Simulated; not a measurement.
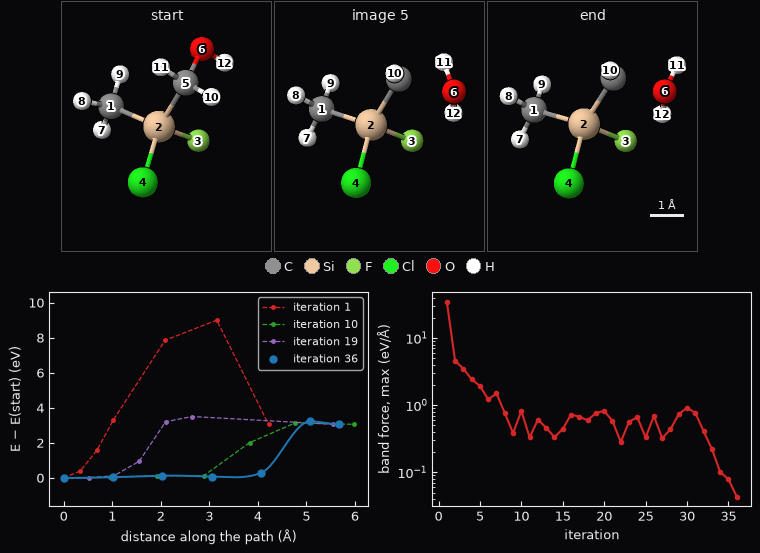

NEB run on C₂H₆ClFOSi. Images are numbered from 0 (start) to 6 (end). The plot follows the band through its iterations. The picture is a ball-and-stick view, seen from a free direction.

These are results of an electronic-structure code, RKS PBE-D4/def2-SVP, not measurements. Set-up: 5 movable images; climbing image; force threshold 0.05 eV/Å; iteration limit 60; starting path through a guess of the saddle point.

Did the band converge, and can the barrier be trusted?

Answer. The run is converged, with reservations. The band converged in 36 iterations. The largest component of the band force went from 35 to 0.044 eV/Å. The climbing image converged on the top of the path. Its vibrational analysis gives one imaginary mode (851i cm⁻¹), as a transition state must have. The first iteration put the highest image at 9.01 eV. The highest point, image 5, lies 3.23 eV above the start and 0.17 eV above the end; the end is at +3.06 eV relative to the start.

Cost: 8.8 min on 2 threads of Intel(R) Xeon(R) Platinum 8259CL CPU @ 2.50GHz (Skylake/Cascade Lake) (shared host), peak memory 0.2 GiB.
